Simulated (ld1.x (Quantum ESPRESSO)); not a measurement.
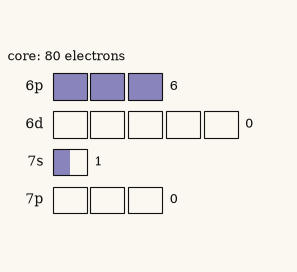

Fig. 1: The valence shells of the reference configuration: a box for each of the 2l + 1 orbitals, shaded by the share of the shell that is filled, with the electron count at the right.

**Pseudopotential generation for Fr**

- system: francium (Fr, Z = 87), core [Xe] 4f14 5d10 6s2, reference valence 6p6 6d0 7s1 7p0, valence charge 7.
- method: PAW potential, LDA (PZ), scalar-relativistic, made with ld1.x (Quantum ESPRESSO) 7.5

The input:
```
 &input
   title='Fr', zed=87., rel=1, dft='PZ', iswitch=3,
   config='[Rn] 6d0 7s1 7p0',
   nld=3, rlderiv=4.95, eminld=-3.0, emaxld=5.0, deld=0.02
 /
 &inputp
   pseudotype=3, lpaw=.true., tm=.true., lloc=-1, rcloc=4.25,
   nlcc=.true., new_core_ps=.true.,
   which_augfun='PSQ', rmatch_augfun_nc=.true.,
   file_pseudopw='Fr.UPF', file_wfcaegen='ae.wfc', file_wfcncgen='nc.wfc', file_beta='beta', file_chi='chi', file_wfcusgen='us.wfc'
 /
6
7S  1  0   1.00   0.00  3.40  4.40  0.0
7S  1  0   0.00   3.35  3.40  4.40  0.0
6P  2  1   6.00   0.00  3.15  4.20  0.0
7P  3  1   0.00   0.00  3.15  4.20  0.0
6D  3  2   0.00   0.00  3.70  4.55  0.0
6D  3  2   0.00   3.95  3.70  4.55  0.0
 &test
   configts(1)='6p6 6d0 7s1 7p0'
 /
```

Hardware: 1 CPU thread, shared host.

Command:
```bash
ld1.x < Fr.in > Fr.out
```

Output:
```
     Program LD1 v.7.5
     --------------------------- All-electron run ----------------------------

     Fr
     scalar relativistic calculation

     atomic number is 87.00
     dft =PZ   lsd =0 sic =0 latt =0  beta=0.20 tr2=1.0E-14
     Exchange-correlation= PZ
                           (   1   1   0   0   0   0   0)
     mesh =1287 r(mesh) = 100.39294 a.u. xmin = -7.00 dx = 0.01250
     1 Ry =  13.60569312 eV, c = 137.03599908

     n l     nl                  e(Ry)          e(Ha)          e(eV)
     1 0     1S 1( 2.00)     -7448.5835     -3724.2918   -101343.1413
     2 0     2S 1( 2.00)     -1362.7170      -681.3585    -18540.7087
     2 1     2P 1( 6.00)     -1151.8511      -575.9255    -15671.7321
     3 0     3S 1( 2.00)      -336.1155      -168.0577     -4573.0839
     3 1     3P 1( 6.00)      -276.7225      -138.3612     -3765.0009
     4 0     4S 1( 2.00)       -81.2566       -40.6283     -1105.5526
     4 1     4P 1( 6.00)       -61.8218       -30.9109      -841.1278
     3 2     3D 1(10.00)      -220.7834      -110.3917     -3003.9111
     5 0     5S 1( 2.00)       -16.3112        -8.1556      -221.9256
     5 1     5P 1( 6.00)       -10.5517        -5.2759      -143.5634
     4 2     4D 1(10.00)       -40.8033       -20.4017      -555.1575
     6 0     6S 1( 2.00)        -2.1091        -1.0545       -28.6953
     5 2     5D 1(10.00)        -4.2407        -2.1203       -57.6974
     4 3     4F 1(14.00)       -17.9704        -8.9852      -244.4993
     6 1     6P 1( 6.00)        -0.9071        -0.4535       -12.3411
     6 2     6D 1( 0.00)        -0.0230        -0.0115        -0.3136
     7 0     7S 1( 1.00)        -0.1717        -0.0859        -2.3363
     7 1     7P 1( 0.00)        -0.0478        -0.0239        -0.6504

     final scf error:  3.0E-15 reached in  26 iterations

     Etot =  -48492.206655 Ry,  -24246.103328 Ha, -659770.082606 eV

     Ekin =   55862.171013 Ry,   27931.085507 Ha,  760043.555993 eV
     Encl = -121872.787472 Ry,  -60936.393736 Ha,-1658163.746393 eV
     Eh   =   18349.328891 Ry,    9174.664445 Ha,  249655.337903 eV
     Exc  =    -830.919087 Ry,    -415.459544 Ha,  -11305.230109 eV

     normalization and overlap integrals

     s(1S/1S) =  1.000000  <r> =   0.0148  <r2> =    0.0003  r(max) =   0.0090
     s(2S/2S) =  1.000000  <r> =   0.0622  <r2> =    0.0046  r(max) =   0.0528
     s(2P/2P) =  1.000000  <r> =   0.0572  <r2> =    0.0040  r(max) =   0.0443
     s(3S/3S) =  1.000000  <r> =   0.1605  <r2> =    0.0295  r(max) =   0.1491
     s(3P/3P) =  1.000000  <r> =   0.1636  <r2> =    0.0311  r(max) =   0.1491
     s(4S/4S) =  1.000000  <r> =   0.3503  <r2> =    0.1384  r(max) =   0.3317
     s(4P/4P) =  1.000000  <r> =   0.3754  <r2> =    0.1600  r(max) =   0.3531
     s(3D/3D) =  1.000000  <r> =   0.1484  <r2> =    0.0258  r(max) =   0.1220
     s(5S/5S) =  1.000000  <r> =   0.7491  <r2> =    0.6276  r(max) =   0.7023
     s(5P/5P) =  1.000000  <r> =   0.8473  <r2> =    0.8070  r(max) =   0.7859
     s(4D/4D) =  1.000000  <r> =   0.3916  <r2> =    0.1766  r(max) =   0.3576
     s(6S/6S) =  1.000000  <r> =   1.7578  <r2> =    3.4669  r(max) =   1.5826
     s(5D/5D) =  1.000000  <r> =   1.0347  <r2> =    1.2230  r(max) =   0.9131
     s(4F/4F) =  1.000000  <r> =   0.3972  <r2> =    0.1864  r(max) =   0.3156
     s(6P/6P) =  1.000000  <r> =   2.2604  <r2> =    5.8109  r(max) =   1.9330
     s(6D/6D) =  1.000000  <r> =   6.5690  <r2> =   54.6863  r(max) =   4.3562
     s(7S/7S) =  1.000000  <r> =   5.3821  <r2> =   32.9705  r(max) =   4.5226
     s(7P/7P) =  1.000000  <r> =   8.1932  <r2> =   76.8715  r(max) =   6.8318

     ------------------------ End of All-electron run ------------------------

     --------------------- Generating PAW atomic setup --------------------

      Generating local potential from pseudized AE potential:
      Matching radius rcloc =   4.2500

      Local pseudo, rcloc= 4.302 Estimated cut-off energy=     3.45 Ry

      Computing core charge for nlcc:

       r > 1.56 : true rho core
      Core charge pseudized with two Bessel functions
      Integrated core pseudo-charge :  18.06
      Wfc-us  7S rcutus= 4.411  Estimated cut-off energy=     6.32 Ry
      Wfc-us  7S rcutus= 4.411  Estimated cut-off energy=     3.49 Ry
      Wfc-us  6P rcutus= 4.196  Estimated cut-off energy=     4.97 Ry
      Wfc-us  7P rcutus= 4.196  Estimated cut-off energy=     9.33 Ry
      Wfc-us  6D rcutus= 4.523  Estimated cut-off energy=     5.43 Ry
      Wfc-us  6D rcutus= 4.523  Estimated cut-off energy=    10.32 Ry

     Required augmentation: PSQ   radius:    4.550000

     Q pseudized with Bessel functions
     Expected ecutrho=      37.1473 due to l1=  2   l2=  2

     Estimated PAW energy = -846.049741 Ryd

     The PAW screened D coefficients
    -4.48688    11.38707     0.00000     0.00000     0.00000     0.00000
    11.38707   -28.86586     0.00000     0.00000     0.00000     0.00000
     0.00000     0.00000    -1.64420    -0.93450     0.00000     0.00000
     0.00000     0.00000    -0.93450    -1.21004     0.00000     0.00000
     0.00000     0.00000     0.00000     0.00000    -0.14451    -0.03227
     0.00000     0.00000     0.00000     0.00000    -0.03227     0.13053

     The PAW descreened D coefficients (US)
    -1.60559     3.38352     0.00000     0.00000     0.00000     0.00000
     3.38352    -6.93239     0.00000     0.00000     0.00000     0.00000
     0.00000     0.00000    -2.14635    -0.76709     0.00000     0.00000
     0.00000     0.00000    -0.76709     3.63519     0.00000     0.00000
     0.00000     0.00000     0.00000     0.00000    -0.21555    -0.14417
     0.00000     0.00000     0.00000     0.00000    -0.14417     0.27686

     ------------------- End of pseudopotential generation -------------------

     --------------------------- All-electron run ----------------------------

     Fr
     scalar relativistic calculation

     atomic number is 87.00
     dft = SLA  PZ   NOGX NOGC   lsd =0 sic =0 latt =0  beta=0.20 tr2=1.0E-14
     Exchange-correlation=  SLA  PZ   NOGX NOGC
                           (   1   1   0   0   0   0   0)
     mesh =1287 r(mesh) = 100.39294 a.u. xmin = -7.00 dx = 0.01250
     1 Ry =  13.60569312 eV, c = 137.03599908

     n l     nl                  e(Ry)          e(Ha)          e(eV)
     1 0     1S 1( 2.00)     -7448.5835     -3724.2918   -101343.1413
     2 0     2S 1( 2.00)     -1362.7170      -681.3585    -18540.7087
     2 1     2P 1( 6.00)     -1151.8511      -575.9255    -15671.7321
     3 0     3S 1( 2.00)      -336.1155      -168.0577     -4573.0839
     3 1     3P 1( 6.00)      -276.7225      -138.3612     -3765.0009
     4 0     4S 1( 2.00)       -81.2566       -40.6283     -1105.5526
     4 1     4P 1( 6.00)       -61.8218       -30.9109      -841.1278
     3 2     3D 1(10.00)      -220.7834      -110.3917     -3003.9111
     5 0     5S 1( 2.00)       -16.3112        -8.1556      -221.9256
     5 1     5P 1( 6.00)       -10.5517        -5.2759      -143.5634
     4 2     4D 1(10.00)       -40.8033       -20.4017      -555.1575
     6 0     6S 1( 2.00)        -2.1091        -1.0545       -28.6953
     5 2     5D 1(10.00)        -4.2407        -2.1203       -57.6974
     4 3     4F 1(14.00)       -17.9704        -8.9852      -244.4993
     6 1     6P 1( 6.00)        -0.9071        -0.4535       -12.3411
     6 2     6D 1( 0.00)        -0.0230        -0.0115        -0.3136
     7 0     7S 1( 1.00)        -0.1717        -0.0859        -2.3363
     7 1     7P 1( 0.00)        -0.0478        -0.0239        -0.6504

     final scf error:  3.0E-15 reached in  26 iterations

     Etot =  -48492.206655 Ry,  -24246.103328 Ha, -659770.082606 eV

     Ekin =   55862.171013 Ry,   27931.085507 Ha,  760043.555993 eV
     Encl = -121872.787472 Ry,  -60936.393736 Ha,-1658163.746393 eV
     Eh   =   18349.328891 Ry,    9174.664445 Ha,  249655.337903 eV
     Exc  =    -830.919087 Ry,    -415.459544 Ha,  -11305.230109 eV

     normalization and overlap integrals

     s(1S/1S) =  1.000000  <r> =   0.0148  <r2> =    0.0003  r(max) =   0.0090
     s(2S/2S) =  1.000000  <r> =   0.0622  <r2> =    0.0046  r(max) =   0.0528
     s(2P/2P) =  1.000000  <r> =   0.0572  <r2> =    0.0040  r(max) =   0.0443
     s(3S/3S) =  1.000000  <r> =   0.1605  <r2> =    0.0295  r(max) =   0.1491
     s(3P/3P) =  1.000000  <r> =   0.1636  <r2> =    0.0311  r(max) =   0.1491
     s(4S/4S) =  1.000000  <r> =   0.3503  <r2> =    0.1384  r(max) =   0.3317
     s(4P/4P) =  1.000000  <r> =   0.3754  <r2> =    0.1600  r(max) =   0.3531
     s(3D/3D) =  1.000000  <r> =   0.1484  <r2> =    0.0258  r(max) =   0.1220
     s(5S/5S) =  1.000000  <r> =   0.7491  <r2> =    0.6276  r(max) =   0.7023
     s(5P/5P) =  1.000000  <r> =   0.8473  <r2> =    0.8070  r(max) =   0.7859
     s(4D/4D) =  1.000000  <r> =   0.3916  <r2> =    0.1766  r(max) =   0.3576
     s(6S/6S) =  1.000000  <r> =   1.7578  <r2> =    3.4669  r(max) =   1.5826
     s(5D/5D) =  1.000000  <r> =   1.0347  <r2> =    1.2230  r(max) =   0.9131
     s(4F/4F) =  1.000000  <r> =   0.3972  <r2> =    0.1864  r(max) =   0.3156
     s(6P/6P) =  1.000000  <r> =   2.2604  <r2> =    5.8109  r(max) =   1.9330
     s(6D/6D) =  1.000000  <r> =   6.5690  <r2> =   54.6863  r(max) =   4.3562
     s(7S/7S) =  1.000000  <r> =   5.3821  <r2> =   32.9705  r(max) =   4.5226
     s(7P/7P) =  1.000000  <r> =   8.1932  <r2> =   76.8715  r(max) =   6.8318

     ------------------------ End of All-electron run ------------------------

     Computing logarithmic derivative in   4.96723

       Warning: n=1, l=0 expected 0 nodes, found 1
       Setting wfc to zero for this iteration
       (This warning will only be printed once per wavefunction)

       Zero norm: self consistency problem; state:  3 (l=  0, j=0.0)

       Warning: n=2, l=1 expected 0 nodes, found 1
       Setting wfc to zero for this iteration
       (This warning will only be printed once per wavefunction)

       Zero norm: self consistency problem; state:  1 (l=  1, j=0.0)
       Zero norm: self consistency problem; state:  3 (l=  0, j=0.0)
       Zero norm: self consistency problem; state:  3 (l=  0, j=0.0)
       Zero norm: self consistency problem; state:  3 (l=  0, j=0.0)
       Zero norm: self consistency problem; state:  3 (l=  0, j=0.0)
       Zero norm: self consistency problem; state:  1 (l=  1, j=0.0)
       Zero norm: self consistency problem; state:  3 (l=  0, j=0.0)
       Zero norm: self consistency problem; state:  3 (l=  0, j=0.0)

 %%%%%%%%%%%%%%%%%%%%%%%%%%%%%%%%%%%%%%%%%%%%%%%%%%%%%%%%%%%%%%%%%%%%%%%%%%%%%%
     Error in routine new_paw_hamiltonian (1):
     negative rho
 %%%%%%%%%%%%%%%%%%%%%%%%%%%%%%%%%%%%%%%%%%%%%%%%%%%%%%%%%%%%%%%%%%%%%%%%%%%%%%

     stopping ...
```

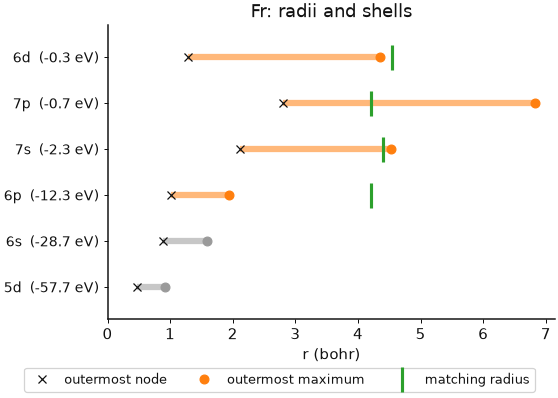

Fig. 2: Outer shells of the all-electron reference atom: each bar runs from the outermost node (or the nucleus) to the outermost maximum of u(r); the tick is the radius chosen for the pseudo-wave. Shells without a tick have no pseudo-wave of their own. Levels, nodes and maxima are from ld1.x, scalar-relativistic.

- Radii against the shells: 6p: 4.20 bohr, outside the maximum; 7s: 4.40 bohr, between node and maximum; 7p: 4.20 bohr, between node and maximum; 6d: 4.55 bohr, outside the maximum.

Outcome:

| quantity | value |
| --- | --- |
| outcome | ended with an error |
| wall time | 1.2 s |

What went wrong:

The generator stopped with the message “new_paw_hamiltonian: negative rho”. In words: the spherical valence density built from the smooth waves and the augmentation charge turned negative at some radius.
